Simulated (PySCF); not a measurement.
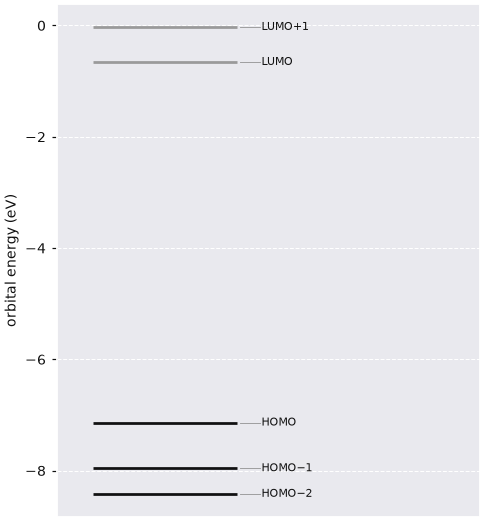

Kohn-Sham orbital energies near the frontier, B3LYP/def2-SVPD with PySCF, at a GFN2-xTB geometry (no frequency check), isolated molecule; empty levels in grey, levels within 0.03 eV side by side.

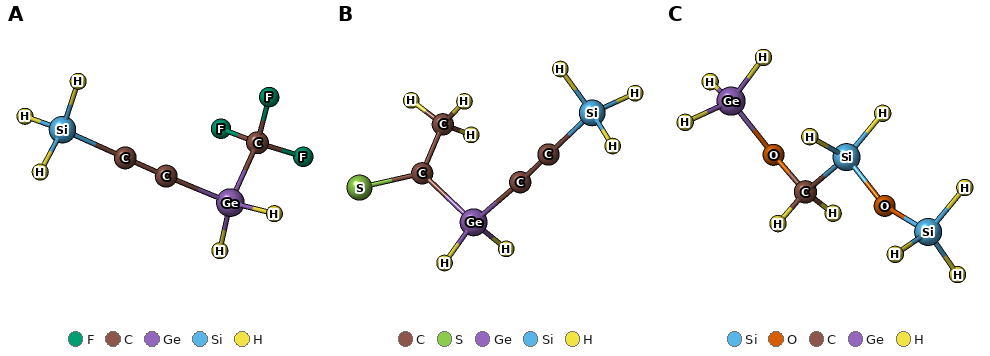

**Which molecule has this level scheme? Choose among the lettered structures.**

Structure C, CH₁₀GeO₂Si₂, SMILES [SiH3]O[SiH2]C[O][GeH3], singlet. HOMO −7.14 eV, LUMO −0.66 eV, separation 6.48 eV.

Note: the tight-binding geometry is rougher than a DFT one and adds to the error; one conformer of a flexible molecule; empty levels above zero depend strongly on the basis.

Run times: 3 timed runs behind this (TDDFT B3LYP/def2-SVPD; inputs of 13 to 16 atoms) needed 93 s to 1.8 min of wall time each, on one thread of Arm Neoverse N1. The hosts were shared with other jobs.
